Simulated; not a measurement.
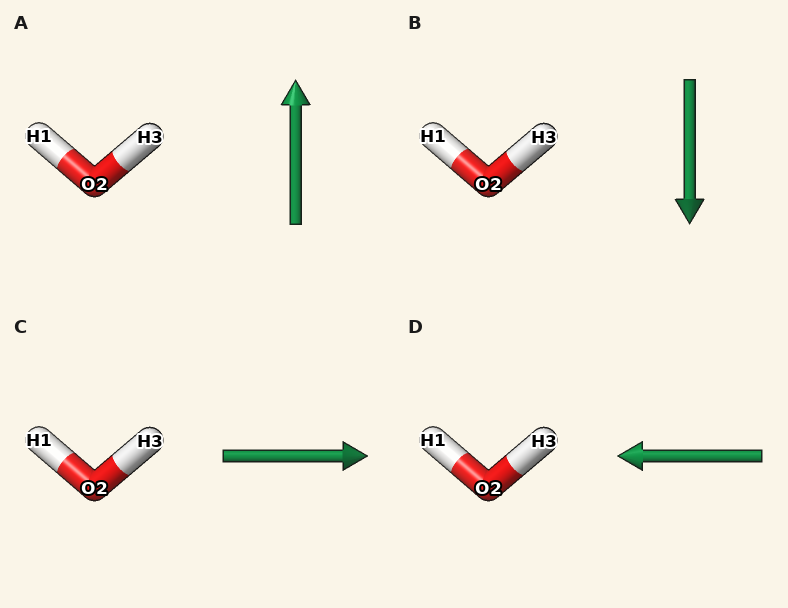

The same molecule four times, each with an arrow. Computed geometry: PBE0-D4/def2-TZVP optimisation. Method: RKS PBE0-D4/def2-TZVP.

**Which arrow points along the dipole moment, from the negative to the positive end?**

A. The dipole moment is 2.07 D; it points from the side of O2 to the side of H1, H3 (the outermost atoms at the two ends).

Run time: the PBE0-D4/def2-TZVP vibrational analysis behind this (3 atoms in its input) took 0.6 s of wall time on 4 threads of Arm Neoverse V2. The host was shared, and the program was a development build.
